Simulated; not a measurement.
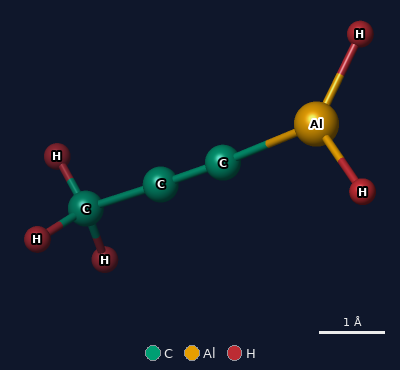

C$_{3}$H$_{5}$Al, before the relaxation. Style: ball-and-stick. Shown from a free direction.

The run was meant to prepare an end point of a later path (hydrogen shift) calculation, from a guessed geometry; whether the relaxed structure still is that end point isn't judged here.

All numbers below come from RKS r2SCAN/def2-SVP.

Input
```yaml
crystal:
  periodic: [false, false, false]
  atoms:
    - { symbol: C, position_ang: [0.3873, 1.64, -1.0954] }
    - { symbol: C, position_ang: [0.0951, 0.4742, -0.3184] }
    - { symbol: C, position_ang: [-0.1317, -0.5165, 0.3193] }
    - { symbol: Al, position_ang: [-0.3431, -2.1091, 1.3769] }
    - { symbol: H, position_ang: [1.034, 2.3474, -0.5754] }
    - { symbol: H, position_ang: [0.7892, 1.4219, -2.0833] }
    - { symbol: H, position_ang: [-0.5959, 2.2126, -1.2772] }
    - { symbol: H, position_ang: [-0.3463, -3.5354, 0.6691] }
    - { symbol: H, position_ang: [-0.8002, -1.9814, 2.9673] }
basis:
  gaussian: { orbitals: def2-SVP }
hamiltonian:
  xc: r2scan
relax:
  f_tol: 0.02
  max_steps: 50
output:
  orbitals: {}
```

Launched with:
```bash
dft run input.yaml --threads 2 --pin off --max-ram 3072MiB --backend cpu --events-out ev --progress --plain --runs-dir out
```

**What does the optimiser find from here?**

The atom that moves furthest after the best rigid fit is Al4 (0.076 Å). Largest moves by element: Al 0.076 Å, H 0.062 Å, C 0.052 Å. Some distances before and after: Al4–H9 1.660 → 1.586 Å, C1–H7 1.152 → 1.102 Å, C2–C3 1.200 → 1.230 Å, C3–Al4 1.923 → 1.901 Å. Among the angles between lasting bonds that change: C2–C3–Al4 175.3° → 179.9°, H5–C1–H7 105.0° → 107.5°, C2–C1–H6 113.9° → 111.5°. Over 7 geometry steps the energy falls by 3.98 kcal/mol. Largest force component: 3 eV/Å at the start, 0.0029 eV/Å at the end. The run took 20 s on 2 threads of AMD EPYC 7R13 Processor (Zen 3), on a shared host, peak memory 0.16 GiB.

History of the run:

```json
{"step": "0", "E − E(0), kcal/mol": "0.00", "largest force component, eV/Å": "2.9858"}
{"step": "1", "E − E(0), kcal/mol": "-3.62", "largest force component, eV/Å": "0.6414"}
{"step": "2", "E − E(0), kcal/mol": "-3.93", "largest force component, eV/Å": "0.1954"}
{"step": "3", "E − E(0), kcal/mol": "-3.95", "largest force component, eV/Å": "0.0620"}
{"step": "4", "E − E(0), kcal/mol": "-3.96", "largest force component, eV/Å": "0.0408"}
{"step": "5", "E − E(0), kcal/mol": "-3.98", "largest force component, eV/Å": "0.0213"}
{"step": "6", "E − E(0), kcal/mol": "-3.98", "largest force component, eV/Å": "0.0272"}
{"step": "7", "E − E(0), kcal/mol": "-3.98", "largest force component, eV/Å": "0.0029"}
```

Final geometry:

```xyz
9

C     0.3518    1.6641   -1.1003
C     0.1084    0.4684   -0.3165
C    -0.0999   -0.5443    0.3502
Al   -0.4186   -2.1099    1.3804
H     1.0308    2.3533   -0.5722
H     0.8034    1.4223   -2.0761
H    -0.5895    2.2058   -1.2898
H    -0.3423   -3.5324    0.6832
H    -0.7558   -1.9735    2.9241
```

After the run, drawn alike:

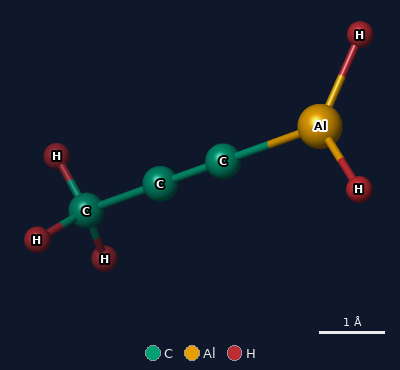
